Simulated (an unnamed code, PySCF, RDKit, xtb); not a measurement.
# C4H11FSi: a search for the lowest isomer

Given the formula C4H11FSi and nothing else, which arrangement of the atoms is the most stable in the gas at 298.15 K, and what are its properties?

The funnel: GFN2-xTB relaxations, single points with a density functional, relaxations at B3LYP/6-31G*, harmonic vibrations, and a last energy at a higher level. All values are calculated.

4 further runs of the same task are left out: 4 set aside as unsound or not needed.

## 1. Candidates

All bonding patterns within simple valence rules are listed by program: one Lewis structure each, at most two rings and one unusual centre or charged pair. O–O, O–halogen and N–halogen bonds and N–N–N chains are not drawn. That gives 35 candidates.

c005 C[Si](C)(C)CF; c021 CC[Si](C)(C)F; c025 CC[SiH2]CCF; c136 CC(C)[Si@H](C)F; c157 C[SiH2]CCCF; c213 CC[C@H]([SiH3])CF; c243 C[C@H](F)[SiH](C)C; c276 CC(C)(C)[SiH2]F; c301 C[SiH2]C[C@H](C)F; c308 C[C@H](F)[C@H](C)[SiH3]; c331 C[C@H]([SiH3])[C@@H](C)F; c366 CC[C@](C)(F)[SiH3]; c381 CC[C@H](F)C[SiH3]; c439 CC(C)[C@H](F)[SiH3]; c444 C[C@H](F)CC[SiH3]; c445 [CH2+][Si-](C)(C)(C)F; c446 CCC[SiH2]CF; c467 CC(C)(F)C[SiH3]; c469 C[SiH2][C@H](C)CF; c481 CC(C)([SiH3])CF; c510 CCC[Si@H](C)F; c570 CC(C)C[SiH2]F; c583 C[SiH2]C(C)(C)F; c604 CCCC[SiH2]F; c606 CC[SiH](F)CC; c607 FCCCC[SiH3]; c652 CC(C)[SiH2]CF; c671 C[C@H]([SiH3])CCF; c722 CC[Si@H](C)CF; c723 CC[C@H](F)[SiH2]C; c784 C[SiH](C)CCF; c835 CC[C@H](C)[SiH2]F; c957 C[C@H](CF)C[SiH3]; c970 CC[SiH2][C@H](C)F; c979 CCC[C@H](F)[SiH3].

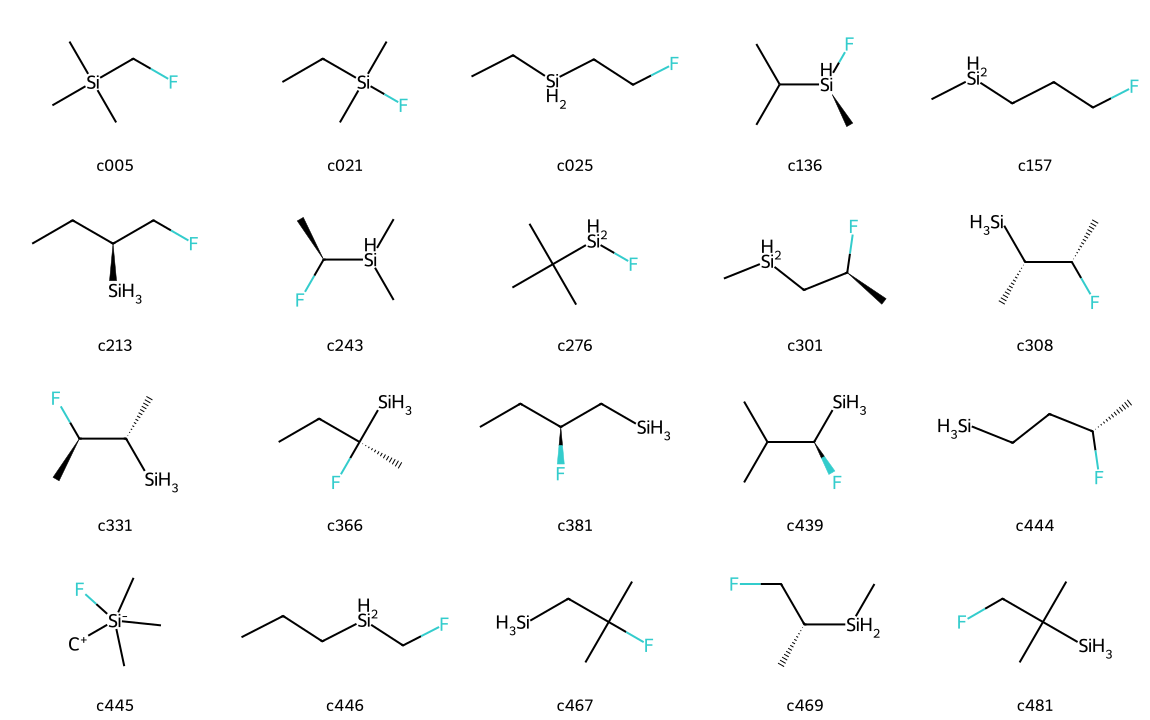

Structural formulas of the candidates (the first 20).

Candidates are built by distance geometry, with a force field where one applies, in up to four conformers (letters a to d).

## 2. Cheap relaxation of all starts

All 92 starts are relaxed the same way. One of them, c445a (enumerated, embedded by distance geometry and MMFF94), in full:

The input, start.xyz:

```xyz
17
c445a
C     -0.753437    -1.927534     0.906270
C     -2.170296    -1.029467    -1.655727
C      0.862161    -0.535884    -0.613345
C     -0.892306     1.490453    -0.554843
F     -1.989481     0.072554     1.033233
Si    -1.133044    -0.421861    -0.253046
H     -0.959387    -2.925979     0.547175
H     -0.553241    -1.663621     1.936171
H     -2.345936    -0.265471    -2.397121
H     -1.728446    -1.872696    -2.155505
H     -3.164202    -1.406738    -1.317131
H      1.101307     0.058937    -1.511578
H      1.124293    -1.601428    -0.777580
H      1.383763    -0.131819     0.283524
H     -0.146278     1.895657     0.161796
H     -0.483121     1.660156    -1.574905
H     -1.800889     2.013670    -0.442901
```

Run with:

```sh
xtb start.xyz --gfn 2 --opt
```

The log of the run, cut to the lines that bear on the results:

```text
* xtb version 6.7.1
[...]
          :  # basis functions                  41          :
[...]
          :  # electrons                        38          :
[...]
          :  Hamiltonian                  GFN2-xTB          :
[...]
          :  net charge                          0          :
          :  unpaired electrons                  0          :
[...]
   *** convergence criteria satisfied after 18 iterations ***
[...]
   *** GEOMETRY OPTIMIZATION CONVERGED AFTER 53 ITERATIONS ***
[...]
   *** convergence criteria satisfied after 3 iterations ***
[...]
         ::                     SUMMARY                     ::
         :::::::::::::::::::::::::::::::::::::::::::::::::::::
         :: total energy             -20.680675797136 Eh    ::
         :: gradient norm              0.000192183542 Eh/a0 ::
         :: HOMO-LUMO gap              6.647224014881 eV    ::
         ::.................................................::
         :: SCC energy               -20.929236465787 Eh    ::
         :: -> isotropic ES            0.034122294566 Eh    ::
         :: -> anisotropic ES          0.005007307357 Eh    ::
         :: -> anisotropic XC          0.008809777540 Eh    ::
         :: -> dispersion             -0.010039356630 Eh    ::
         :: repulsion energy           0.248560668651 Eh    ::
         :: add. restraining           0.000000000000 Eh    ::
         :: total charge              -0.000000000000 e     ::
         :::::::::::::::::::::::::::::::::::::::::::::::::::::
[...]
        19        2.0000           -0.3932064             -10.6997 (HOMO)
        20                         -0.1489254              -4.0525 (LUMO)
[...]
          | TOTAL ENERGY              -20.680675797136 Eh   |
          | GRADIENT NORM               0.000192183542 Eh/α |
          | HOMO-LUMO GAP               6.647224014881 eV   |
           -------------------------------------------------
[...]
```

## 3. What the search left

92 of the 92 relaxations converged; 2 ended on a minimum already found. 90 distinct structures remain, the lowest 22 here:

```tsv
label	start	SMILES after	spin	energy (kcal/mol)	note
c570a	drawn	CC(C)C[SiH2]F	singlet	0.0	
c570b	drawn	CC(C)C[SiH2]F	singlet	0.4	
c276a	drawn	CC(C)(C)[SiH2]F	singlet	0.7	
c604a	drawn	CCCC[SiH2]F	singlet	1.4	
c604b	drawn	CCCC[SiH2]F	singlet	1.6	
c835b	drawn	CC[C@H](C)[SiH2]F	singlet	1.8	
c835c	drawn	CC[C@H](C)[SiH2]F	singlet	2.0	
c604c	drawn	CCCC[SiH2]F	singlet	2.1	
c835a	drawn	CC[C@H](C)[SiH2]F	singlet	2.4	
c510b	drawn	CCC[Si@H](C)F	singlet	7.7	
c510a	drawn	CCC[Si@H](C)F	singlet	7.9	
c510c	drawn	CCC[Si@H](C)F	singlet	8.2	
c136b	drawn	CC(C)[Si@H](C)F	singlet	8.4	
c136a	drawn	CC(C)[Si@H](C)F	singlet	8.5	
c606b	drawn	CC[SiH](F)CC	singlet	10.3	
c606c	drawn	CC[SiH](F)CC	singlet	10.4	
c606a	drawn	CC[SiH](F)CC	singlet	10.5	
c021a	drawn	CC[Si](C)(C)F	singlet	15.2	
c445b	drawn	CC[Si](C)(C)F	singlet	15.5	bonds changed
c467b	drawn	CC(C)(F)C[SiH3]	singlet	38.1	
c467a	drawn	CC(C)(F)C[SiH3]	singlet	38.1	
c381a	drawn	CC[C@H](F)C[SiH3]	singlet	41.0
```

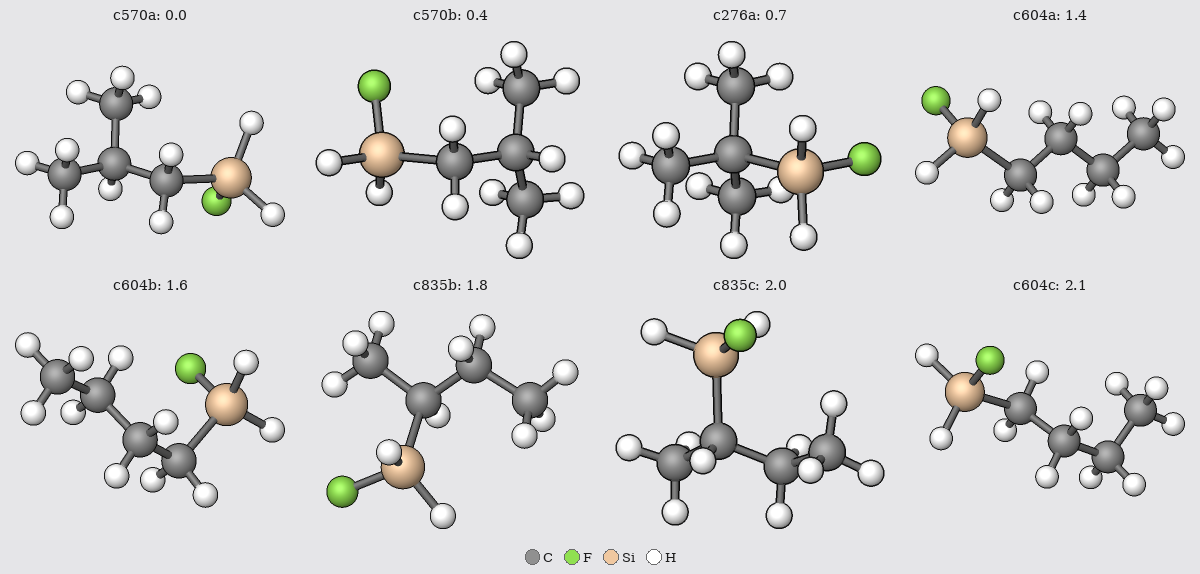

The 8 lowest minima that did not fall apart, with their GFN2-xTB energies in kcal/mol.

## 4. Second filter: single points

A choice of the minima (the low ones first, few conformers of a pattern, up to a cap) and the lowest that fell apart get a single point at r2SCAN-D4/def2-SVP on the tight-binding geometry, and one at HF/STO-3G for comparison. The lowest singlets are also tried as triplets at the same geometry (label ending in t). Within 40 kcal/mol but not screened, among others: c604c, c835a, c510c, c606a, c467a. The first, c570a:

The input, input.yaml:

```yaml
crystal:
  periodic: [false, false, false]
  atoms:
    - {symbol: C, position_ang: [-2.128114, 0.800678, -1.043088]}
    - {symbol: C, position_ang: [-1.104815, -0.331744, -0.970451]}
    - {symbol: C, position_ang: [0.179102, 0.074572, -1.687144]}
    - {symbol: C, position_ang: [-0.830985, -0.702378, 0.492407]}
    - {symbol: F, position_ang: [-0.178665, -3.336726, -0.343643]}
    - {symbol: Si, position_ang: [0.265816, -2.230471, 0.744651]}
    - {symbol: H, position_ang: [-3.061991, 0.509147, -0.566636]}
    - {symbol: H, position_ang: [-1.748425, 1.687934, -0.539138]}
    - {symbol: H, position_ang: [-2.340858, 1.059086, -2.078371]}
    - {symbol: H, position_ang: [-1.523230, -1.207457, -1.478005]}
    - {symbol: H, position_ang: [0.879820, -0.755725, -1.723082]}
    - {symbol: H, position_ang: [-0.036656, 0.381629, -2.708254]}
    - {symbol: H, position_ang: [0.654150, 0.907421, -1.172100]}
    - {symbol: H, position_ang: [-0.387966, 0.159663, 0.995850]}
    - {symbol: H, position_ang: [-1.791561, -0.877412, 0.984443]}
    - {symbol: H, position_ang: [0.024281, -2.867609, 2.031871]}
    - {symbol: H, position_ang: [1.680247, -2.010021, 0.472781]}
basis:
  gaussian:
    orbitals: def2-SVP
hamiltonian:
  xc: {name: r2SCAN}
  dispersion: d4
scf:
  lower_state_search: off
```

Run with:

```sh
dft run input.yaml --threads 2 --pin off --max-ram 4350MiB --events-out events.jsonl --progress --plain --runs-dir runs
```

The log of the run, cut to the lines that bear on the results:

```text
Warning: RAYON_NUM_THREADS=2 ignored (pool sized by the plan → 2); use --threads N
Functional definition: r2SCAN
  name "r2SCAN"
[...]
1614 factors; their error is unknown
[...]
mean field -14911.41646528 eV, -547.9844477778 hartree, gradient 6.2e-6 eV, S^2 0.000000; 0 other end points of the search recorded, 0 dependent functions left out
reference -14911.41647692 eV, -547.9844482059 hartree; 29, 29 occupied and 114, 114 virtual orbitals, 1614 factors
Total energy: -14911.51409257 eV, -547.9880355148 hartree
Checks for a lower state left out: stability, starts, cluster_reference, orbital_swaps, neighbouring_geometries, increment
```

It took 3.6 s on 2 threads of Arm Neoverse V1, shared host; peak memory 0.18 GiB.

Relative energies in kcal/mol, each column from its lowest structure that stays in one piece:

```tsv
label	SMILES	spin	GFN2-xTB	HF/STO-3G	r2SCAN-D4/def2-SVP
c445b	CC[Si](C)(C)F	singlet	15.5	0.0	0.0
c021a	CC[Si](C)(C)F	singlet	15.2	0.1	0.3
c510a	CCC[Si@H](C)F	singlet	7.9	11.6	11.8
c510b	CCC[Si@H](C)F	singlet	7.7	12.9	12.3
c136a	CC(C)[Si@H](C)F	singlet	8.5	13.5	12.5
c136b	CC(C)[Si@H](C)F	singlet	8.4	13.4	12.6
c606b	CC[SiH](F)CC	singlet	10.3	14.0	14.8
c606c	CC[SiH](F)CC	singlet	10.4	14.9	15.9
c570a	CC(C)C[SiH2]F	singlet	0.0	24.0	22.4
c570b	CC(C)C[SiH2]F	singlet	0.4	24.6	22.6
c604a	CCCC[SiH2]F	singlet	1.4	22.9	23.4
c276a	CC(C)(C)[SiH2]F	singlet	0.7	26.4	23.6
c604b	CCCC[SiH2]F	singlet	1.6	23.6	23.7
c835c	CC[C@H](C)[SiH2]F	singlet	2.0	25.6	24.8
c835b	CC[C@H](C)[SiH2]F	singlet	1.8	26.1	25.0
c467b	CC(C)(F)C[SiH3]	singlet	38.1	38.8	58.4
c445bt	CC[Si](C)(C)F	triplet	–	–	181.0
c510at	CCC[Si@H](C)F	triplet	–	–	181.9
```

Measured from c445b, GFN2-xTB misplaces c835b by 39 kcal/mol against r2SCAN-D4/def2-SVP, so minima dropped on its energies alone could hide the lowest isomer.

## 5. Third filter: density-functional geometries

6 candidates are relaxed at B3LYP/6-31G* (chosen among the lowest in one piece). The first, c445b:

The input, input.yaml:

```yaml
crystal:
  periodic: [false, false, false]
  atoms:
    - {symbol: C, position_ang: [-1.704299, 1.145708, -0.856969]}
    - {symbol: C, position_ang: [1.435102, 1.051865, -1.316229]}
    - {symbol: C, position_ang: [-1.926750, -0.056844, -1.772125]}
    - {symbol: C, position_ang: [0.076968, 3.663018, -0.177011]}
    - {symbol: F, position_ang: [-0.331855, 2.682762, -2.795033]}
    - {symbol: Si, position_ang: [-0.126582, 2.129263, -1.273901]}
    - {symbol: H, position_ang: [-2.569305, 1.807211, -0.934584]}
    - {symbol: H, position_ang: [-1.674403, 0.801901, 0.177840]}
    - {symbol: H, position_ang: [1.612698, 0.560707, -0.364603]}
    - {symbol: H, position_ang: [2.313076, 1.647924, -1.547359]}
    - {symbol: H, position_ang: [1.356231, 0.280593, -2.076885]}
    - {symbol: H, position_ang: [-1.966389, 0.260138, -2.811291]}
    - {symbol: H, position_ang: [-2.862667, -0.558153, -1.531149]}
    - {symbol: H, position_ang: [-1.118585, -0.776624, -1.666033]}
    - {symbol: H, position_ang: [0.913902, 4.267302, -0.513613]}
    - {symbol: H, position_ang: [-0.809767, 4.289011, -0.205674]}
    - {symbol: H, position_ang: [0.259075, 3.396886, 0.858869]}
basis:
  gaussian:
    orbitals: 6-31G_st_-spherical.json
relax:
  f_tol: 0.003
scf:
  lower_state_search: "off"
hamiltonian:
  xc: {name: B3LYP}
```

The basis set 6-31G* is read from a file made from the Basis Set Exchange's data (not shown).

Run with:

```sh
dft run input.yaml --threads 2 --pin off --max-ram 4350MiB --events-out events.jsonl --progress --plain --runs-dir runs
```

The log of the run, cut to the lines that bear on the results:

```text
Warning: RAYON_NUM_THREADS=2 ignored (pool sized by the plan → 2); use --threads N
[...]
Functional definition: B3LYP
  name "B3LYP"
[...]
1346 factors; integrals over basis functions are off by at most 4.0e-4 eV
[...]
mean field -14924.88971641 eV, -548.4795806244 hartree, gradient 7.2e-6 eV, S^2 0.000000; 0 other end points of the search recorded, 0 dependent functions left out
[...]
Atom 13 at    -1.122554    -0.786414    -1.731523 Å, force     0.000040     0.000038     0.000301 eV/Å
Atom 14 at     0.936289     4.237926    -0.463894 Å, force    -0.000107     0.000437     0.000049 eV/Å
Atom 15 at    -0.817234     4.277027    -0.221580 Å, force    -0.000608     0.000251    -0.000108 eV/Å
Atom 16 at     0.205093     3.317605     0.859843 Å, force    -0.000027    -0.000490    -0.000527 eV/Å
Dipole moment:     0.037435    -0.127088     0.349055 e Å
Checks for a lower state left out: stability, starts, cluster_reference, orbital_swaps, neighbouring_geometries, increment
```

Run time: 33 s. Hardware: 2 threads of Arm Neoverse V1, shared host; peak memory 0.24 GiB.

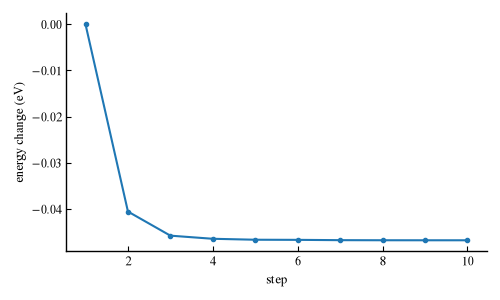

Energy along the run, all evaluated steps.

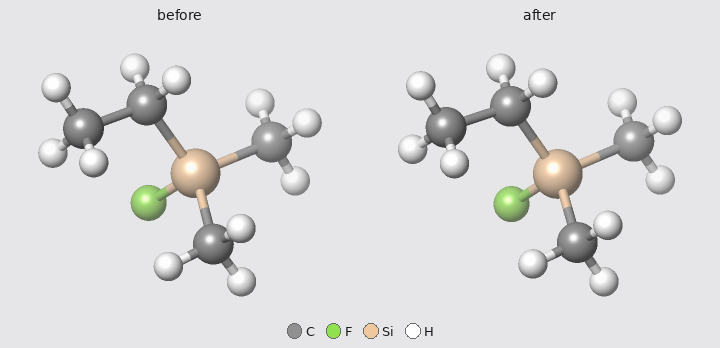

Before and after, at one scale.

After the run. Bond lengths: C1–C3 1.540 Å, C1–Si6 1.886 Å, C2–Si6 1.880 Å, C4–Si6 1.880 Å, F5–Si6 1.635 Å, C1–H7 1.099 Å, C1–H8 1.100 Å, C2–H9 1.097 Å, C2–H10 1.096 Å, C2–H11 1.096 Å, C3–H12 1.096 Å, C3–H13 1.097 Å, C3–H14 1.096 Å, C4–H15 1.096 Å, C4–H16 1.096 Å, C4–H17 1.097 Å. Some angles: C3–C1–Si6 115.1°, C1–Si6–C2 112.1°, C1–Si6–C4 110.9°, C1–Si6–F5 107.5°, C2–Si6–C4 111.2°, C2–Si6–F5 107.3°, C4–Si6–F5 107.5°, C1–C3–H12 111.2°, C1–C3–H13 111.5°, C1–C3–H14 111.5°.

(Part 1 of 3 ends here.)
